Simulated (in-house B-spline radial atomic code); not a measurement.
# Run report: Rf²⁺, RPA and GW calculation

- system: Rf²⁺, configuration [Rn] 5f14 7s2.
- method: RPA, second-order and SOSEX correlation energies and G0W0 (contour deformation) on a scalar-relativistic (spin-free one-electron X2C) mean field, all electrons, B-spline basis (in-house B-spline radial atomic code)

### Input
```
Z = 104
electrons = 102.0
configuration = [Rn] 5f14 7s2
hamiltonian = x2c
method = b88,lyp
lmax = 9
rms_radius = 5.953235317554127
spin_polarised = False
box_radius = 17.55
intervals = 68
ion_configuration = [Rn] 5f14 7s1
```

Launched within a batch (the task file carries these settings):
```bash
python <driver script> task.json out
```

The program writes its results to a structured record and prints no log; tables and figures of this report are taken from that record.

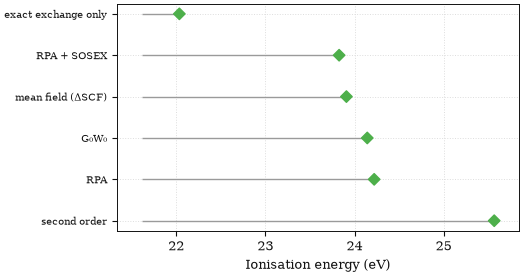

Figure 1. The ionisation energy of Rf²⁺ ([Rn] 5f¹⁴ 7s² → [Rn] 5f¹⁴ 7s) across levels of theory. All-electron spherical atom, scalar X2C, BLYP start, no spin-orbit coupling, Breit or QED terms; computed with a B-spline radial code. Differences of total energies, each species on its own start, beside the G₀W₀ level. The values run from 22.03 eV (exact exchange only) to 25.57 eV (second order).

| Method | Ionisation energy (eV) |
| --- | --- |
| mean field (ΔSCF) | 23.91 |
| exact exchange only | 22.03 |
| second order | 25.57 |
| RPA | 24.22 |
| RPA + SOSEX | 23.83 |
| G₀W₀ | 24.14 |

### Key numbers

| quantity | value |
| --- | --- |
| outcome | converged |
| mean-field total energy | −38530.45630 hartree |
| total energy with exact exchange alone | −38516.00665 hartree |
| exact exchange energy | −604.65002 hartree |
| RPA correlation, extrapolated in the angular momentum of the empty orbitals | −10.01573 hartree |
| RPA correlation, as summed | −9.69644 hartree |
| direct second-order term | −11.65896 hartree |
| second-order exchange term | 2.79028 hartree |
| SOSEX term | 2.58858 hartree |
| hardware | 1 CPU thread, shared host |
| wall time | 40 s |

### Notes

Limits: spin-orbit coupling, Breit and QED terms are absent.
